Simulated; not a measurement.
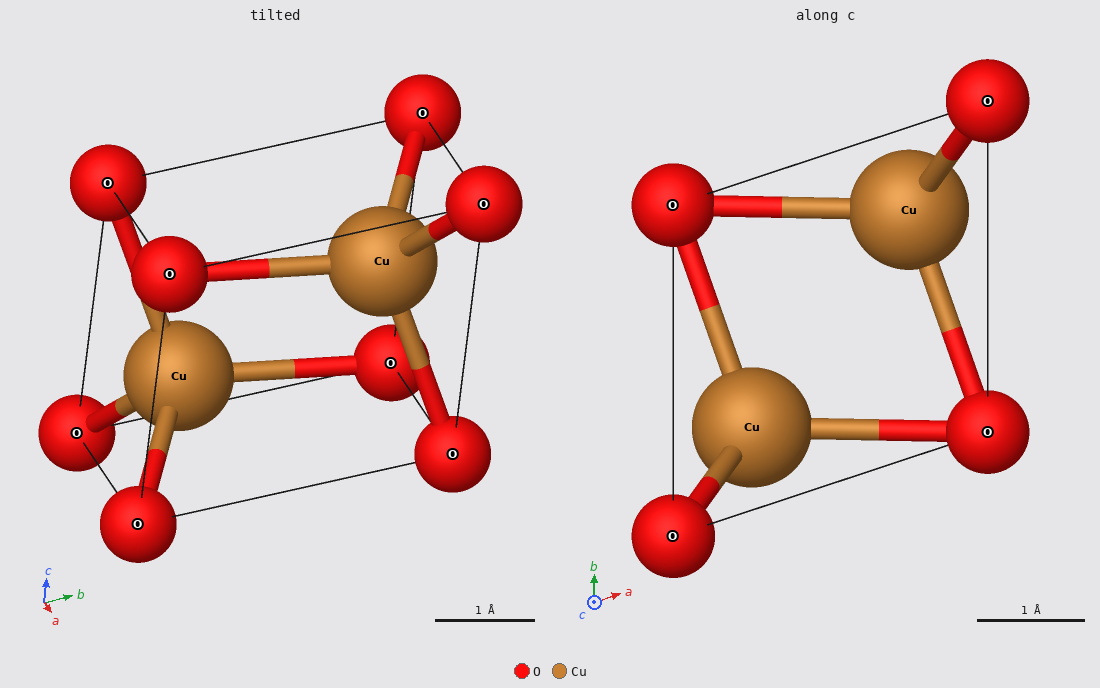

Ball-and-stick drawing of the structure, looking slightly off an axis and along the c axis. The simulation cell is outlined; an atom on or near a face, edge or corner is repeated at each equivalent position.

The input file of the run:
```yaml
crystal:
  lattice:
    - [0.0, 2.5679263365, 2.5144416164]
    - [2.5679263365, 0.0, 2.5144416164]
    - [2.5679263365, 2.5679263365, 0.0]
  atoms:
    - { symbol: O, position: [0.0, 0.0, 0.0] }
    - { symbol: Cu, position: [0.25, 0.25, 0.25] }
    - { symbol: Cu, position: [0.75, 0.75, 0.75] }
kpoints:
  mp_grid: { grid: [8, 8, 8] }
  band_path:
    path:
      - [0.0, 0.0, 0.0]
      - [0.5, 0.0, 0.5]
      - [0.625, 0.25, 0.625]
      - [0.375, 0.375, 0.75]
      - [0.5, 0.5, 0.5]
      - [0.5, 0.25, 0.75]
      - [0.0, 0.0, 0.5]
      - [0.0, 0.213216, 0.213216]
    npoints: 1
hamiltonian:
  xc: pbe
scf:
  occupations: { method: fermi_dirac, width: 0.02 }
  n_extra_bands: 4
output:
  forces: true
  stress: true
  eigenvalues: true
```
Run as:
```sh
dft run input.yaml --threads 4 --pin off --max-ram 3686MiB --backend cpu --events-out ev --progress --plain --runs-dir out
```

Theory: DFT, PBE, plane waves, PAW. Numerical settings: cutoff 420 eV, 8×8×8 k-mesh, Fermi-Dirac smearing of 0.02 eV, no spin polarisation.

> Is it conducting or gapped at this level?

A metal: bands cross the Fermi level.

> Which way would the volume go on relaxing?

The computed pressure is 5.3 GPa (compressed: it would expand). The stress isn't hydrostatic: its largest component is 5.9 GPa.

Starting structure: a structure type filled with these elements by a generator (whether the compound takes this form wasn't checked). The cell was then strained or its atoms displaced on purpose. A calculation with the program used it as input.

At this level of theory the cell isn't at rest (compressed, at 5 GPa), so its distances can differ from those at equilibrium, the more so the softer the solid.

Cost: the PBE single point behind this (3 atoms in its input) took 5.6 s of wall time on 4 threads (processor not recorded). The program was a development build.
